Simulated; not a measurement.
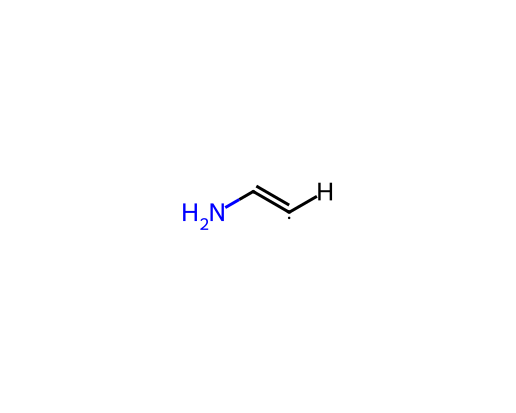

The species is neutral and a spin doublet.

Question: Transcribe the drawing into SMILES.

Answer: [H]/[C]=C/N

Question: Give the formula, hydrogens included.

Answer: C2H4N.

Question: An optimisation with PBE0-D4/def2-TZVP gave a structure of which point group?

Answer: C1.

The parts below concern this one geometry. Atoms keep their numbers from picture to picture. The computed structure is the end point of a PBE0-D4/def2-TZVP optimisation. No frequency run is at hand to confirm it as a minimum.

**Geometry**

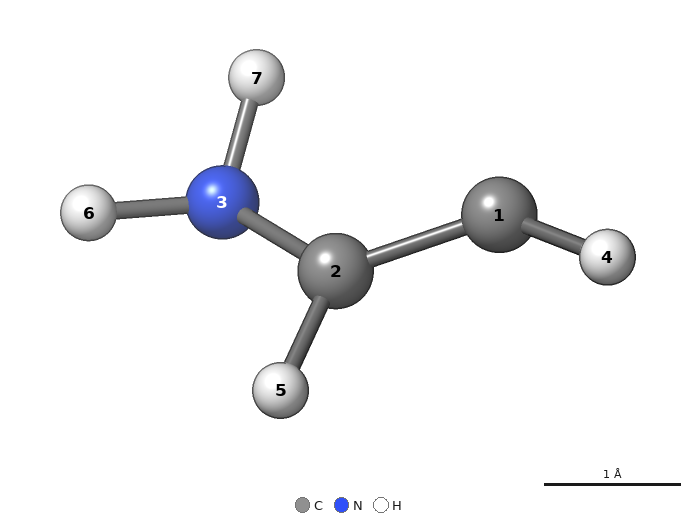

The atoms are numbered. No frequency run is at hand to confirm it as a minimum.

Question: How are the neighbours of atom 2 arranged?

Answer: C2 has 3 neighbours (C1 at 1.31, N3 at 1.39, H5 at 1.09 Å); the arrangement is trigonal planar.

Question: What is the geometry at C1?

Answer: C1 has 2 neighbours (C2 at 1.31, H4 at 1.08 Å); the arrangement is bent.

**Electronic properties**

No frequency run is at hand to confirm it as a minimum. Method: UKS PBE0-D4/def2-TZVPP.

Computed properties:

- HOMO energy (Kohn–Sham orbital): −6.06 eV
- ⟨S²⟩ of the determinant: 0.764
- dispersion correction: −6.4 kJ/mol

**Charges**

The questions are on Mulliken charges. No frequency run is at hand to confirm it as a minimum. Method: UKS PBE0-D4/def2-TZVP.

List the Mulliken charges.

```
atom  value (e)
  C1      −0.28
  C2      −0.02
  N3      −0.45
  H4       0.16
  H5       0.12
  H6       0.24
  H7       0.24
```

**Dipole moment**

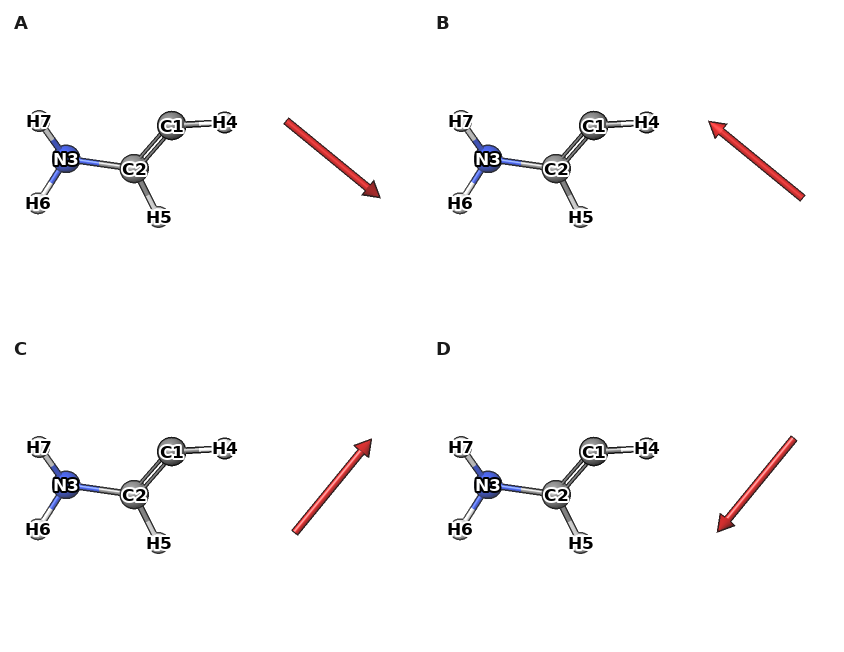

The same molecule four times, each with an arrow. No frequency run is at hand to confirm it as a minimum. Properties computed with UKS PBE0-D4/def2-TZVP.

Question: Which arrow points along the dipole moment, from the negative to the positive end?

Answer: D. The dipole moment is 1.58 D; it points from the side of H4 to the side of H6 (the outermost atoms at the two ends).

Mulliken values depend strongly on the basis set and can even reverse the polarity of a bond.

Wall times with 7 atoms in the input: PBE0-D4/def2-TZVPP, 1.9 s; PBE0-D4/def2-TZVP relaxation, 14 s. They ran on 2 threads of Arm Neoverse V2. Launch command: `dft run in.yaml --threads 2 --pin off --events-out ev --progress --plain --max-ram 4352MiB`. Each time covers all that its run computed. The hosts were shared with other jobs. The program was a development build.
